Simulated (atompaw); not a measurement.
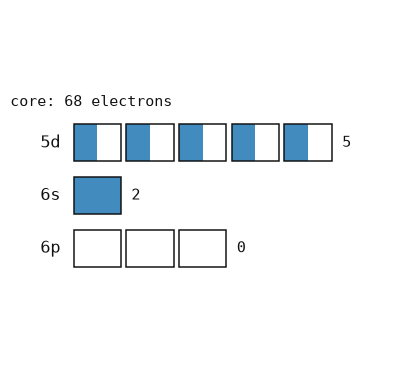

Figure 1. The valence shells of the reference configuration: a box for each of the 2l + 1 orbitals, shaded by the share of the shell that is filled, with the electron count at the right.

## Re: pseudopotential generation

- system: rhenium (Re, Z = 75), core [Xe] 4f14, reference valence 5d5 6s2 6p0, valence charge 7.
- method: PAW (atompaw) potential, PBEsol, scalar-relativistic, made with atompaw 4.2.0.5

## Input file
```
Re 75
GGA-PBESOL scalarrelativistic loggrid 2001 logderivrange -2 5 176
6 6 5 4 0 0
6 1 0
5 2 5
0 0 0
c
c
c
c
c
v
c
c
c
c
v
c
c
v
c
2
3.00 2.80 2.95 2.15
y
0.8
n
y
3.65
n
y
1.2
n
custom rrkj vanderbiltortho sinc
3 0 troulliermartins
2.25
2.25
3.00
3.00
3.00
1.90
```

The lines that ask for output files, and the closing END, are left off the end of the input.

Launched with:
```bash
atompaw < Re.input > Re.log
```

## Output
```
 Completed calculations for Re (AE)

 Exchange-correlation type: GGA, Perdew-Burke-Ernzerhof modified (PBEsol)

 Radial integration grid is logarithmic
 r0 =   9.1227854E-05 h =   6.8420890E-03   n =      2001 rmax =   8.0000000E+01

 Scalar relativistic calculation

 AEatom converged in  31 iterations
   nz     =  75.00
   delta  =       2.273366823539E-14

 All Electron Orbital energies:
  n  l      occupancy      energy
  1  0      2.0000000E+00 -5.2655468E+03
  2  0      2.0000000E+00 -9.1296284E+02
  3  0      2.0000000E+00 -2.1135150E+02
  4  0      2.0000000E+00 -4.4081888E+01
  5  0      2.0000000E+00 -6.2688739E+00
  6  0      2.0000000E+00 -4.3958060E-01
  2  1      6.0000000E+00 -7.9675054E+02
  3  1      6.0000000E+00 -1.7709190E+02
  4  1      6.0000000E+00 -3.2845007E+01
  5  1      6.0000000E+00 -3.4567765E+00
  6  1      0.0000000E+00 -9.4529081E-02
  3  2      1.0000000E+01 -1.3825899E+02
  4  2      1.0000000E+01 -1.8754580E+01
  5  2      5.0000000E+00 -3.9680289E-01
  4  3      1.4000000E+01 -3.1123274E+00

 Total energy
   Total                    :   -33374.76578957631136

 ---
 Completed calculations for Re (SC)

 Exchange-correlation type: GGA, Perdew-Burke-Ernzerhof modified (PBEsol)

 Radial integration grid is logarithmic
 r0 =   9.1227854E-05 h =   6.8420890E-03   n =      2001 rmax =   8.0000000E+01

 Scalar relativistic calculation

 SCatom converged in   4 iterations
   nz     =  75.00
   delta  =       3.690407365019E-14

 Valence Electron Orbital energies:
  n  l      occupancy      energy
   6  0      2.0000000E+00 -4.3958060E-01
   6  1      0.0000000E+00 -9.4529079E-02
   5  2      5.0000000E+00 -3.9680289E-01

 Total energy
   Total                    :   -33374.76578958866594
   Valence                  :     -665.10049295624412

 PAW parameters:
       lmax =            2
         rc =    3.0181283919792654
        irc =         1522
   rc_shape =    2.8185254852898844
    rc_vloc =    2.9568071113954466
    rc_core =    2.1583898400365129
   Vloc: Norm-conserving Troullier-Martins with l= 3;e=   0.0000E+00
   Projector type: RRKJ pseudization + Vanderbilt ortho.
   Sinc^2 compensation charge shape zeroed at   2.8185E+00

 Number of basis functions     6
 No.   n  nodes  l      Energy         Cp coeff         Occ
  1    6    5    0   -0.4395806E+00  0.3149895E+03  0.2000000E+01
  2  999    6    0    0.8000000E+00  0.1337794E+00  0.0000000E+00
  3    6    4    1   -0.9452908E-01  0.2266537E+02  0.0000000E+00
  4  999    5    1    0.3650000E+01  0.7668492E+00  0.0000000E+00
  5    5    2    2   -0.3968029E+00 -0.3266442E+01  0.5000000E+01
  6  999    3    2    0.1200000E+01 -0.8969927E+00  0.0000000E+00

 Eigenvalues of overlap operator (in the basis of projectors):
    1        2.19693962E-03
    2        6.07003529E-01
    3        2.20868989E+00
    4        5.92921053E+00
    5        4.79488598E+01
    6        3.99038380E+03

 Orbital leakage outside PAW augmentation regions
   orb  is_core?  %out_of_sphere
   1 0    T           0.00
   2 0    T           0.00
   3 0    T          -0.00
   4 0    T          -0.00
   5 0    T           0.01
   6 0    F          45.57
   2 1    T          -0.00
   3 1    T           0.00
   4 1    T           0.00
   5 1    T           0.15
   6 1    F          81.51
   3 2    T           0.00
   4 2    T           0.00
   5 2    F          11.06
   4 3    T           0.00

 Summary of PAW energies
   Total valence energy     :   -665.10057643736616
   Smooth energy            :      3.69779760777708
   One center               :   -668.79837404514319
   Smooth kinetic           :      6.35983774102083
   Vloc energy              :     -1.08579472940653
   Smooth exch-corr         :     -4.90493268999198
   One-center xc            :   -646.14932496443043
```

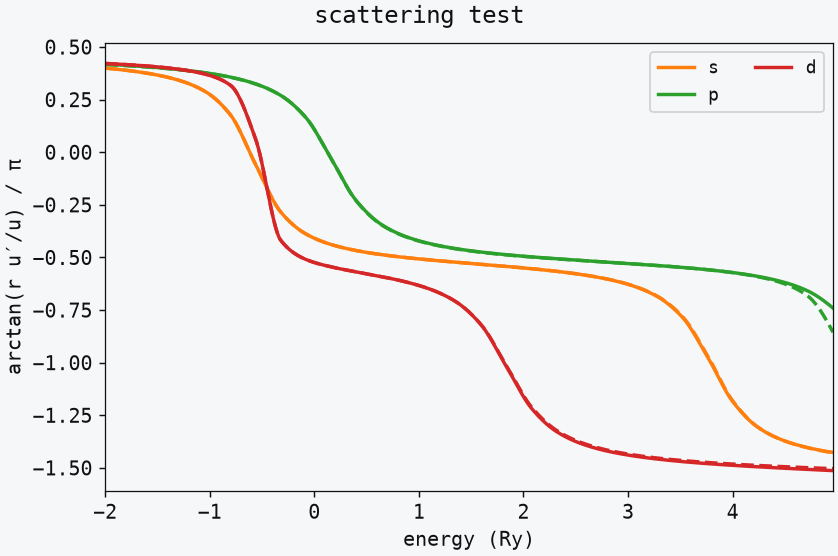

Figure 2. Unwrapped phase arctan(r u′/u) in units of π against energy, all-electron (solid) and pseudo (dashed); the pseudo phase is matched to the all-electron one at the reference energy. Here u = r R(r).

- Ghost states: the plot shows none: the two phases stay within 0.37 rad of each other in all channels drawn. The separate test gives: ghost state below the valence levels: s at -48.9 eV. The bound ghosts lie below the range of the plot.
- First channel to depart above its reference energy: the p channel: its phase error passes 0.05 rad 4.7 Ry above its reference energy, while s stays within 0.05 rad to the top of the range.

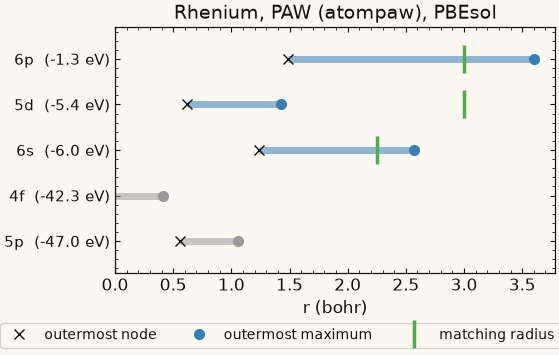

Figure 3. Outer shells of the all-electron reference atom: each bar runs from the outermost node (or the nucleus) to the outermost maximum of u(r); the tick is the radius chosen for the pseudo-wave. Shells without a tick have no pseudo-wave of their own. Levels, nodes and maxima are from ld1.x, scalar-relativistic.

- Radii against the shells: 6s: 2.25 bohr, between node and maximum; 5d: 3.00 bohr, outside the maximum; 6p: 3.00 bohr, between node and maximum.

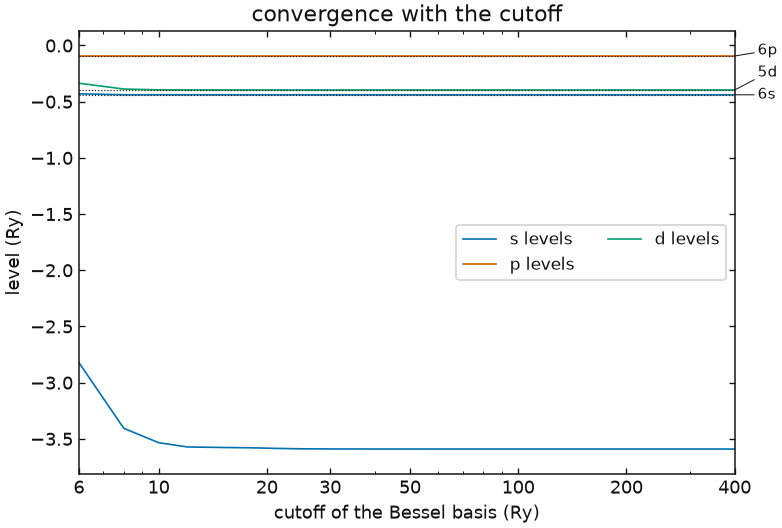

Figure 4. The pseudo-atom Hamiltonian at the reference potential is diagonalised in spherical Bessel functions (20 bohr box) up to the cutoff. Curves: the lowest levels of each channel that holds a bound state. Dotted lines: the all-electron valence levels.

- Ghost states: ghost state below the valence levels: s at -48.9 eV. A ghost is a state of the pseudo-atom that lies below a valence level of its channel, or is bound in a channel without one, and matches no all-electron valence level; bound levels above the valence ones can be real empty states. In Ry: s -3.59.
- Onset of the ghost: the lowest s curve lies clearly below the lowest valence level of its channel already at the lowest cutoff, 6 Ry, and ends at -3.59 Ry.
- All-electron valence levels: 6s: -0.44 Ry; 6p: -0.09 Ry; 5d: -0.40 Ry.

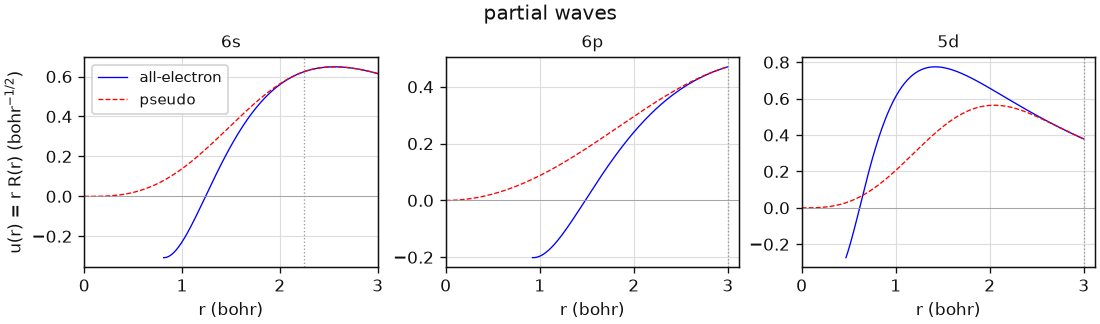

Figure 5. Partial waves u(r) = r R(r), all-electron (solid) and pseudo (dashed). Dotted lines mark the matching radii. The innermost oscillations of some all-electron curves aren't drawn. Pseudo-waves: 6s has no node; 6p has no node; 5d has no node.

## Summary

- outcome: generated, with a ghost state
- cutoffs needed: 10 Ry and 18 Ry (the cutoffs, on a coarse ladder, from which the occupation-weighted sum of valence levels, in a spherical-Bessel basis at the reference potential, stays within 10 and 1 mRy of its value at 400 Ry); ghost states and empty shells don't enter this sum
- ghost test: ghost state below the valence levels: s at -48.9 eV (spherical-Bessel basis up to 400 Ry, 20 bohr box)
- lowest eigenvalue of the overlap operator S in a Bessel basis (separate test): 0.63 (d channel)
- overlap eigenvalues printed by atompaw (projector basis): 0.0022, 0.607, 2.21, 5.93, 47.9, 3.99e+03
- share of each valence orbital outside the PAW sphere: 6s 46 %, 6p 82 %, 5d 11 %
- range over which the phases arctan(r u′/u) at the test radius agree within 0.05 rad (a looser test near the poles than one of phase shifts): s: over the whole range computed; p: up to about 4.6 Ry; d: over the whole range computed
- valence energy, all-electron and PAW: −665.1005 and −665.1006 Ry
- hardware: 1 CPU thread, shared host
- wall time: 8.1 s

## Notes

The potential has a bound ghost state, so it can't be used as it stands.
